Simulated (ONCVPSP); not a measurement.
## Run report: Pr, pseudopotential generation

System: praseodymium (Pr, Z = 59), core [Kr] 4d10, reference valence 4f2 5s2 5p6 5d1 6s2, valence charge 13.
Method: ONCV potential, PW91, scalar-relativistic, made with ONCVPSP 4.0.1.

Input file:
```
# ATOM AND REFERENCE CONFIGURATION
# atsym  z   nc   nv     iexc    psfile
  Pr 59.00    9    5  -109134      upf
#
#   n    l    f
    1    0    2.00
    2    0    2.00
    2    1    6.00
    3    0    2.00
    3    1    6.00
    3    2   10.00
    4    0    2.00
    4    1    6.00
    4    2   10.00
    4    3    2.00
    5    0    2.00
    5    1    6.00
    5    2    1.00
    6    0    2.00
#
# PSEUDOPOTENTIAL AND OPTIMIZATION
# lmax
    3
#
#   l,   rc,      ep,       ncon, nbas, qcut
    0    2.70    0.00    4    8    3.70
    1    2.30    0.00    5    8    5.70
    2    3.00    0.00    5    9    5.00
    3    1.05    0.00    3    8   19.40
#
# LOCAL POTENTIAL
# lloc, lpopt,  rc(5),   dvloc0
    4    5    1.00    1.00
#
# VANDERBILT-KLEINMAN-BYLANDER PROJECTORs
# l, nproj, debl
    0    2    1.70
    1    2    3.30
    2    1    1.10
    3    3    0.40
#
# MODEL CORE CHARGE
# icmod, fcfact, rcfact
    0    0.00    0.00
#
# LOG DERIVATIVE ANALYSIS
# epsh1, epsh2, depsh
   -3.00    5.00    0.02
#
# OUTPUT GRID
# rlmax, drl
    6.00    0.01
#
# TEST CONFIGURATIONS
# ncnf
    4
# nvcnf
#   n    l    f
    5
    4    3    3.00
    5    0    2.00
    5    1    6.00
    5    2    0.00
    6    0    2.00
#
    5
    4    3    3.00
    5    0    2.00
    5    1    6.00
    5    2    0.00
    6    0    1.00
#
    5
    4    3    3.00
    5    0    2.00
    5    1    6.00
    5    2    0.00
    6    0    0.00
#
    5
    4    3    2.00
    5    0    2.00
    5    1    6.00
    5    2    0.00
    6    0    0.00
#
```

Hardware: 1 CPU thread, shared host.

Command:
```bash
oncvpsp.x < Pr.dat > Pr.out
```

Output (extracts):
```
ONCVPSP  (Optimized Norm-Conservinng Vanderbilt PSeudopotential)
scalar-relativistic version 4.0.1

#   n    l    f        energy (Ha)
    1    0    2.00    -1.5371444E+03
    2    0    2.00    -2.4749319E+02
    2    1    6.00    -2.2147636E+02
    3    0    2.00    -5.3613033E+01
    3    1    6.00    -4.5374171E+01
    3    2   10.00    -3.3804671E+01
    4    0    2.00    -1.0854100E+01
    4    1    6.00    -8.1564979E+00
    4    2   10.00    -4.2967042E+00
    4    3    2.00    -2.3067602E-01
    5    0    2.00    -1.5514948E+00
    5    1    6.00    -8.8221931E-01
    5    2    1.00    -1.1163371E-01
    6    0    2.00    -1.4134076E-01

Reference configufation results
  iterations    31
  all-electron total energy (Ha)   -9.23844496D+03

Begin loop to  construct optimized pseudo wave functions
and semi-local pseudopoentials for all angular momenta

Calculating optimized projector #   1

 for l=   0

    Fraction of norm inside rc  0.981797
    Optimizing pswf for qcut=   3.71 a_B^-1,  ecut=   6.87 Ha
    Residual kinetic energy error=  2.91D-05 Ha

    Energy error per electron        Cutoff
         Ha          eV             Ha
         0.01000     0.27211        2.24
         0.00100     0.02721        3.04
         0.00010     0.00272        5.63
         0.00001     0.00027       16.56

Calculating optimized projector #   2

 for l=   0

    Fraction of norm inside rc  0.116251
    Optimizing pswf for qcut=   3.71 a_B^-1,  ecut=   6.87 Ha
    Residual kinetic energy error=  1.02D-04 Ha

    Energy error per electron        Cutoff
         Ha          eV             Ha
         0.01000     0.27211        1.89
         0.00100     0.02721        3.10
         0.00010     0.00272        7.17
         0.00001     0.00027       26.15

   Wellstate for l =  1  n =  8
     eigenvalue =   2.4178
     asymptotic potential =   2.9178
     half-point radius =  4.6798

Calculating optimized projector #   1

 for l=   1

    Fraction of norm inside rc  0.846037
    Optimizing pswf for qcut=   5.70 a_B^-1,  ecut=  16.25 Ha
    Residual kinetic energy error=  4.73D-05 Ha

    Energy error per electron        Cutoff
         Ha          eV             Ha
         0.01000     0.27211        8.33
         0.00100     0.02721       12.56
         0.00010     0.00272       15.27
         0.00001     0.00027       32.81

Calculating optimized projector #   2

 for l=   1

    Fraction of norm inside rc  0.131532
    Optimizing pswf for qcut=   5.70 a_B^-1,  ecut=  16.25 Ha
    Residual kinetic energy error=  2.55D-04 Ha

    Energy error per electron        Cutoff
         Ha          eV             Ha
         0.01000     0.27211        9.62
         0.00100     0.02721       14.22
         0.00010     0.00272       22.16
         0.00001     0.00027       42.32

Calculating optimized projector #   1

 for l=   2

    Fraction of norm inside rc  0.610439
    Optimizing pswf for qcut=   5.00 a_B^-1,  ecut=  12.48 Ha
    Residual kinetic energy error=  3.61D-08 Ha

    Energy error per electron        Cutoff
         Ha          eV             Ha
         0.01000     0.27211        4.77
         0.00100     0.02721        6.67
         0.00010     0.00272        8.29
         0.00001     0.00027        9.73

   Wellstate for l =  3  n =  5
     eigenvalue =   0.1693
     asymptotic potential =   0.6693
     half-point radius = 13.4319

   Wellstate for l =  3  n =  6
     eigenvalue =   0.5693
     asymptotic potential =   1.0693
     half-point radius =  8.9220

Calculating optimized projector #   1

 for l=   3

    Fraction of norm inside rc  0.610598
    Optimizing pswf for qcut=  19.40 a_B^-1,  ecut= 188.14 Ha
    Residual kinetic energy error=  4.76D-07 Ha

    Energy error per electron        Cutoff
         Ha          eV             Ha
         0.01000     0.27211      107.87
         0.00100     0.02721      127.86
         0.00010     0.00272      144.18
         0.00001     0.00027      157.70

Calculating optimized projector #   2

 for l=   3

    Fraction of norm inside rc  0.006149
    Optimizing pswf for qcut=  19.40 a_B^-1,  ecut= 188.14 Ha
    Residual kinetic energy error=  7.91D-11 Ha

    Energy error per electron        Cutoff
         Ha          eV             Ha
         0.01000     0.27211       56.27
         0.00100     0.02721       86.76
         0.00010     0.00272      110.59
         0.00001     0.00027      130.07

Calculating optimized projector #   3

 for l=   3

    Fraction of norm inside rc  0.023184
    Optimizing pswf for qcut=  19.40 a_B^-1,  ecut= 188.14 Ha
    Residual kinetic energy error=  4.49D-10 Ha

    Energy error per electron        Cutoff
         Ha          eV             Ha
         0.01000     0.27211       77.27
         0.00100     0.02721      103.61
         0.00010     0.00272      124.96
         0.00001     0.00027      142.55

Construct Vanderbilt / Kleinmman-Bylander projectors

B matrix Hermiticity error, ll=   0
   1   2    9.9682E-05

  Orthonormal projector coefficients  1.3318E+01  9.6091E-01

B matrix Hermiticity error, ll=   1
   1   2    2.5985E-04

  Orthonormal projector coefficients  1.1567E+01  1.2006E+00

B matrix Hermiticity error, ll=   3
   1   2    1.8230E-05
   1   3   -7.3681E-05
   2   3    3.8720E-06

  Orthonormal projector coefficients -2.8808E+01 -9.4068E+00 -1.1698E+00

Pseudoatom total energy  -47.412524

Diagnostic tests using Vanderbilt-Kleinman-Bylander pseudopotentials
  1 or more projectors used as specified by nproj input data

   l    rcore       rmatch      e in        delta e   norm test  slope test

   0   2.7116844   2.7940170  -1.5514948   0.0000007   1.0001246   1.0001142
   0   2.7116844   2.7940170  -0.1413408   0.0000005   1.0000146   1.0000115

   1   2.3072447   2.3772977  -0.8822193  -0.0000018   1.0000459   1.0000511
   1   2.3072447   2.3772977   2.4177807   0.0000417   0.9999716   0.9999716

   2   3.0019594   3.0931054  -0.1116337  -0.0000001   1.0000002   1.0000020

   3   1.0538000   1.0857956  -0.2306760   0.0000387   1.0002372   1.0001129
   3   1.0538000   1.0857956   0.1693240  -0.0000160   1.0003857   1.0003857
   3   1.0538000   1.0857956   0.5693240  -0.0000226   1.0004200   1.0004200

 Testing for bound ghosts
   n   l    E NL Schr. Eq   E Basis Diag.   E Cutoff

       0                       -5.762015     36.11  WARNING - GHOST(-)
   1   0       -1.551494       -1.551482     36.11
   2   0       -0.141340       -0.132683     36.11

   2   1       -0.882221       -0.882213     57.03

   3   2       -0.111634       -0.110735     38.20

   4   3       -0.230637       -0.215513    444.02

 Testing for highly-localized positive-energy ghosts
       l    <radius>/rc     E Basis Diag.   E Cutoff

       1        0.203364        1.886112     57.03  WARNING - GHOST(+)

Test configuration 0

   n   l     f        eae           eps        diff
   1   0  2.0000-1537.14441173
   2   0  2.0000 -247.49319361
   2   1  6.0000 -221.47635538
   3   0  2.0000  -53.61303333
   3   1  6.0000  -45.37417056
   3   2 10.0000  -33.80467074
   4   0  2.0000  -10.85409970
   4   1  6.0000   -8.15649787
   4   2 10.0000   -4.29670419
   4   3  2.0000   -0.23067602   -0.23063735    3.87D-05
   5   0  2.0000   -1.55149484   -1.55149418    6.51D-07
   5   1  6.0000   -0.88221931   -0.88222116   -1.85D-06
   5   2  1.0000   -0.11163371   -0.11163379   -7.99D-08
   6   0  2.0000   -0.14134076   -0.14134029    4.74D-07

    Total energies and differences
      AE_ref= -9.23844496D+03  AE_tst= -9.23844496D+03  dif=  0.00D+00
      PS_ref= -4.74125239D+01  PS_tst= -4.74125239D+01  dif= -1.07D-13
      PSP excitation error=  1.07D-13

Test configuration 1

   n   l     f        eae           eps        diff
   1   0  2.0000-1536.92794813
   2   0  2.0000 -247.25618149
   2   1  6.0000 -221.24270412
   3   0  2.0000  -53.34196378
   3   1  6.0000  -45.10384043
   3   2 10.0000  -33.53760709
   4   0  2.0000  -10.60155666
   4   1  6.0000   -7.91031703
   4   2 10.0000   -4.06241622
   4   3  3.0000   -0.04800242   -0.04788134    1.21D-04
   5   0  2.0000   -1.43605339   -1.41615333    1.99D-02
   5   1  6.0000   -0.79044140   -0.79478197   -4.34D-03
   6   0  2.0000   -0.12849538   -0.12794427    5.51D-04

    Total energies and differences
      AE_ref= -9.23844496D+03  AE_tst= -9.23848867D+03  dif= -4.37D-02
      PS_ref= -4.74125239D+01  PS_tst= -4.74515202D+01  dif= -3.90D-02
      PSP excitation error= -4.72D-03

Test configuration 2

   n   l     f        eae           eps        diff
   1   0  2.0000-1537.14181408
   2   0  2.0000 -247.46907680
   2   1  6.0000 -221.45575916
   3   0  2.0000  -53.55336971
   3   1  6.0000  -45.31527984
   3   2 10.0000  -33.74918968
   4   0  2.0000  -10.81348827
   4   1  6.0000   -8.12246491
   4   2 10.0000   -4.27493768
   4   3  3.0000   -0.26075575   -0.26036706    3.89D-04
   5   0  2.0000   -1.65181144   -1.63044593    2.14D-02
   5   1  6.0000   -1.00577554   -1.00911025   -3.33D-03
   6   0  1.0000   -0.29771369   -0.29626059    1.45D-03

    Total energies and differences
      AE_ref= -9.23844496D+03  AE_tst= -9.23827610D+03  dif=  1.69D-01
      PS_ref= -4.74125239D+01  PS_tst= -4.72409141D+01  dif=  1.72D-01
      PSP excitation error= -2.76D-03

Test configuration 3

   n   l     f        eae           eps        diff
   1   0  2.0000-1537.39650021
   2   0  2.0000 -247.72220995
   2   1  6.0000 -221.70906131
   3   0  2.0000  -53.80467468
   3   1  6.0000  -45.56661950
   3   2 10.0000  -34.00070161
   4   0  2.0000  -11.06514515
   4   1  6.0000   -8.37432022
   4   2 10.0000   -4.52710975
   4   3  3.0000   -0.51193396   -0.51210557   -1.72D-04
   5   0  2.0000   -1.90554993   -1.88300629    2.25D-02
   5   1  6.0000   -1.25712217   -1.25939641   -2.27D-03

    Total energies and differences
      AE_ref= -9.23844496D+03  AE_tst= -9.23788432D+03  dif=  5.61D-01
      PS_ref= -4.74125239D+01  PS_tst= -4.68510376D+01  dif=  5.61D-01
      PSP excitation error= -8.51D-04

Test configuration 4

   n   l     f        eae           eps        diff
   1   0  2.0000-1538.02530941
   2   0  2.0000 -248.37468463
   2   1  6.0000 -222.35794121
   3   0  2.0000  -54.49008953
   3   1  6.0000  -46.25127571
   3   2 10.0000  -34.68245740
   4   0  2.0000  -11.72866287
   4   1  6.0000   -9.03102620
   4   2 10.0000   -5.17114685
   4   3  2.0000   -1.09834408   -1.09933009   -9.86D-04
   5   0  2.0000   -2.41335624   -2.41431350   -9.57D-04
   5   1  6.0000   -1.73029643   -1.73035104   -5.46D-05

    Total energies and differences
      AE_ref= -9.23844496D+03  AE_tst= -9.23708790D+03  dif=  1.36D+00
      PS_ref= -4.74125239D+01  PS_tst= -4.60553693D+01  dif=  1.36D+00
      PSP excitation error= -9.17D-05
```

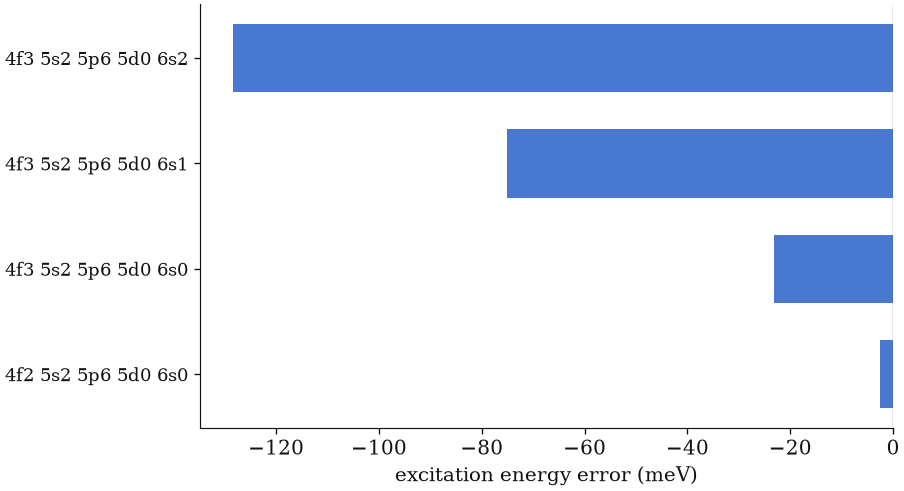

*Errors, all-electron minus pseudo, of the energies of valence configurations relative to the unpolarised reference 4f2 5s2 5p6 5d1 6s2.*

- Worst configuration: 4f3 5s2 5p6 5d0 6s2 (neutral): the error is -128 meV on an all-electron energy of -1.19 eV relative to the reference, or 11 %.
- Errors in meV: 4f3 5s2 5p6 5d0 6s2: -128; 4f3 5s2 5p6 5d0 6s1: -75; 4f3 5s2 5p6 5d0 6s0: -23; 4f2 5s2 5p6 5d0 6s0: -2.5. The potential isn't sound: its ghost test gives GHOST(-) flagged for s at -156.8 eV; GHOST(+) flagged for p at 51.3 eV.

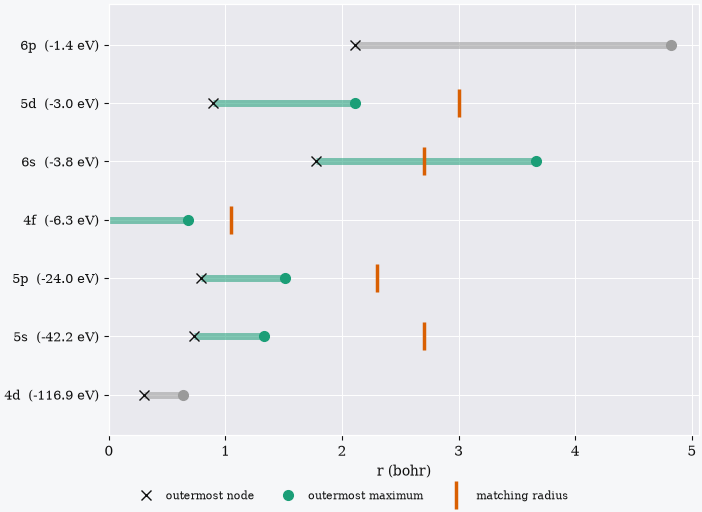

*Outer shells of the all-electron reference atom: each bar runs from the outermost node (or the nucleus) to the outermost maximum of u(r); the tick is the radius chosen for the pseudo-wave. Shells without a tick have no pseudo-wave of their own. Levels, nodes and maxima are from ld1.x, scalar-relativistic.*

- Radii against the shells: 5s: 2.70 bohr, outside the maximum; 5p: 2.30 bohr, outside the maximum; 4f: 1.05 bohr, outside the maximum; 6s: 2.70 bohr, between node and maximum; 5d: 3.00 bohr, outside the maximum.

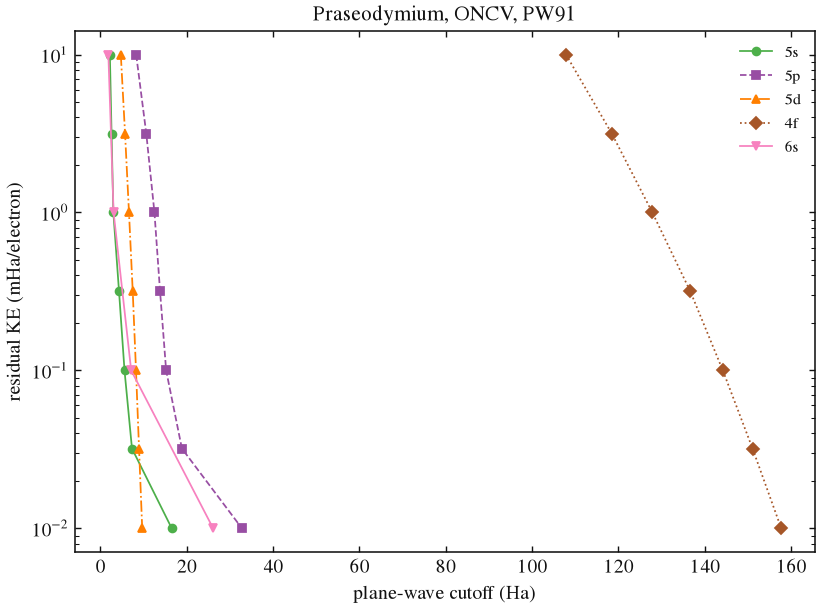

*Residual kinetic energy of the pseudo-waves (the first of each channel, and further valence shells) beyond the plane-wave cutoff, as the generator prints it.*

- Cutoffs for the occupied states: 128 Ha for 1 mHa and 144 Ha for 0.1 mHa per electron. The first is set by 4f.
- Hardest wave at 1 mHa per electron: 4f, with rc = 1.05 bohr and qcut = 19.4 1/bohr. The optimisation minimises, but can't always remove, the kinetic energy above qcut²/2 = 188.2 Ha, and a larger rc would as a rule soften the wave at some cost in transferability.
- Cutoffs for 1 mHa per electron: 4f: 128 Ha; 5p: 13 Ha; 5d: 6.7 Ha; 6s: 3.1 Ha; 5s: 3.0 Ha.

Results in brief:

- outcome: generated, with a ghost state
- cutoffs needed: 128 Ha and 144 Ha (the cutoffs at which the residual kinetic energy of the hardest occupied pseudo-wave falls to 1 and 0.1 mHa per electron)
- ghost test: GHOST(-) flagged for s at -156.8 eV; GHOST(+) flagged for p at 51.3 eV
- largest excitation error: -128 meV (all-electron minus pseudo) for 4f3 5s2 5p6 5d0 6s2, out of 4 test configurations
- range over which the phases arctan(r R′/R) at the test radius agree within 0.05 rad (a looser test near the poles than one of phase shifts): s: up to about 2.4 Ha; p: up to about 1.8 Ha; d: up to about 0.7 Ha; f: over the whole range computed
- wall time: 8.5 s

Notes:

The potential has a bound ghost state, so it can't be used as it stands.
